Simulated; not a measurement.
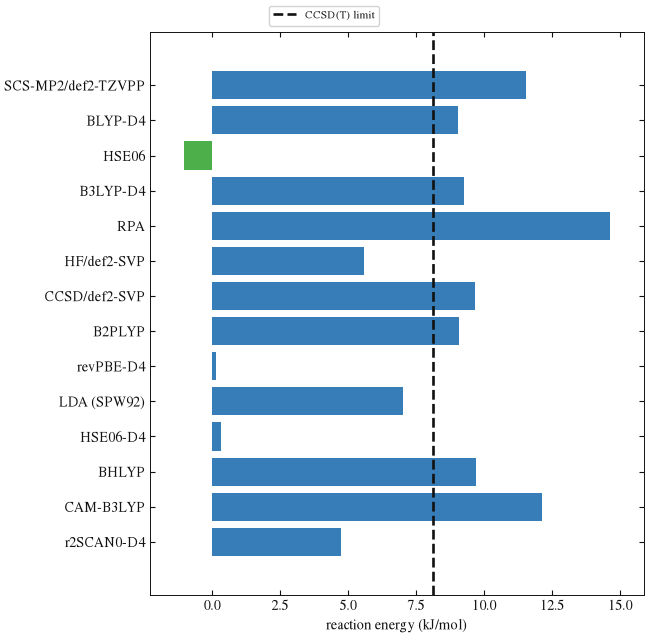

Electronic reaction energy of CH₇FGeOSi (CO[SiH](F)[GeH3]) + HCl (Cl) → GeSiH₄ClF (F[SiH](Cl)[GeH3]) + CH₄O (CO) (SMILES in brackets) at several levels (functionals in def2-TZVPP unless a basis is named), isolated molecules at PBE0-D4 triple-zeta geometries, minima by their frequencies, no zero-point or thermal terms. The line is frozen-core CCSD(T) at the basis limit (MP2 extrapolated from triple and quadruple zeta, plus CCSD(T) less MP2 in a smaller set). RPA and B2PLYP hold a correlation term that converges slowly with the basis, so part of the distance to the limit is basis error. No dispersion term is added to HSE06, B2PLYP, BHLYP and CAM-B3LYP. The distance of SCS-MP2/def2-TZVPP, HF/def2-SVP and CCSD/def2-SVP to the limit includes basis error. The limit lies 4.4 kJ/mol from CCSD(T)/def2-TZVPP, so the line itself is uncertain by a part of that.

Question: What do zero-point energy and temperature add?

Answer: Zero-point change 9.5 kJ/mol; at 298.15 K and 1 bar the CCSD(T) limit plus thermal terms gives an enthalpy of reaction of 15.2 and a free energy of 11.3 kJ/mol (harmonic PBE0-D4 modes, ideal gas).

Question: Which level comes closest to the line (CCSD(T) limit), and which misses most?

Answer: Closest BLYP-D4 (9.0 kJ/mol) and B2PLYP (9.1 kJ/mol), against 8.1 kJ/mol; farthest HSE06 (−1.0 kJ/mol).

Known limits of this run: no scalar relativity up to krypton; outer-core shells are correlated without core-valence functions, which makes the correlated values less sure; one conformer of each flexible molecule.
